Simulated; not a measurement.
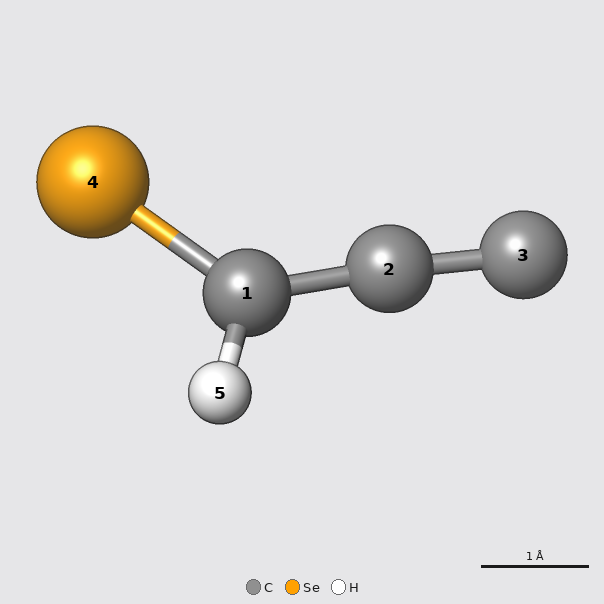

The view is orthographic, and the bar gives the scale. Charge −1, singlet. Computed geometry: PBE-D4/def2-SVPD optimisation. No frequency run is at hand to confirm it as a minimum.

Write Cartesian coordinates in Å in the frame of the picture: x to the right, y up, z towards the viewer, origin at the mean of the atomic positions.

```xyz
5
C3HSe
C   -0.45  -0.14   0.11
C    0.89   0.09  -0.12
C    2.15   0.22  -0.30
Se  -1.90   0.90  -0.33
H   -0.70  -1.08   0.65
```

Cost: a run of the calculation behind this (5 atoms in its input) took 43 s on 2 threads of Intel Xeon Platinum 8259CL. The host was shared, so the time is rough. The program was a development build.
